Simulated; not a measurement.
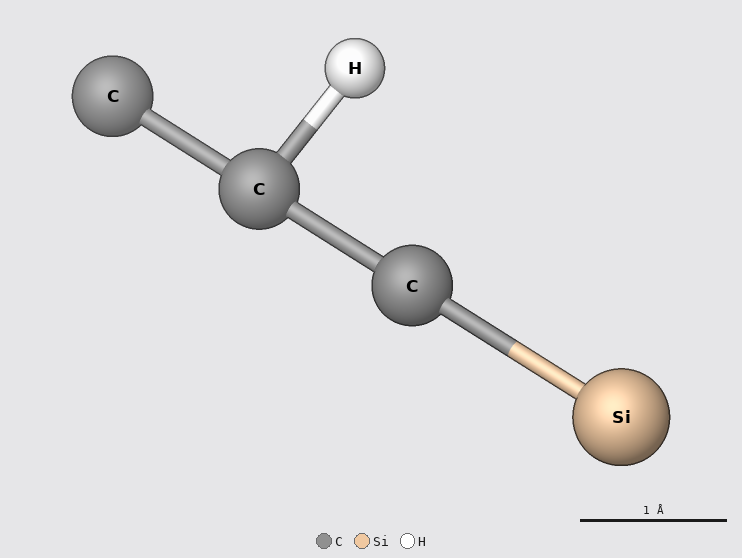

The picture shows the input geometry.

Input:

```yaml
crystal:
  periodic: [false, false, false]
  atoms:
    - {symbol: C, position_ang: [1.102338, 0.847556, -0.195627]}
    - {symbol: C, position_ang: [0.125990, 0.097151, -0.022712]}
    - {symbol: C, position_ang: [-0.891982, -0.685215, 0.158007]}
    - {symbol: Si, position_ang: [-2.281018, -1.754810, 0.406289]}
    - {symbol: H, position_ang: [0.326226, -0.113423, 0.996682]}
basis:
  gaussian: {orbitals: def2-SVP}
total_charge: 1
hamiltonian: {xc: pbe, dispersion: d4}
relax: {f_tol: 0.03, max_steps: 250}
```

Command:

```sh
dft run in.yaml --threads 2 --pin off --events-out ev --progress --plain --max-ram 4352MiB
```

Output (its end):

```
mean field -10978.08400379 eV, -403.4371459268 hartree, gradient 1.2e-10 eV, S^2 0.000000; 4 other end points of the search recorded, 0 dependent functions left out
the calculation of the forces begins
reference -10978.08403204 eV, -403.4371469647 hartree; 16, 16 occupied and 49, 49 virtual orbitals, 728 factors
Total energy: -10978.17680807 eV, -403.4405564211 hartree
Atom 0 at     0.862147     0.449260     0.465751 Å, force     0.019461     0.012302     0.004026 eV/Å
Atom 1 at    -0.189692    -0.234489     0.289984 Å, force    -0.024419    -0.015606    -0.004370 eV/Å
Atom 2 at    -1.280566    -0.943376     0.107313 Å, force    -0.002744    -0.002148     0.000991 eV/Å
Atom 3 at    -2.778562    -1.917423    -0.140431 Å, force     0.002187     0.001621    -0.000641 eV/Å
Atom 4 at     1.768227     1.037287     0.620022 Å, force     0.005515     0.003831    -0.000006 eV/Å
Dipole moment:     0.165231     0.106994     0.028921 e Å
```

Run time: the run behind this (5 atoms in its input) took 38 s of wall time on 2 threads of AMD EPYC 7B13. The host was shared with other jobs. The program was a development build.
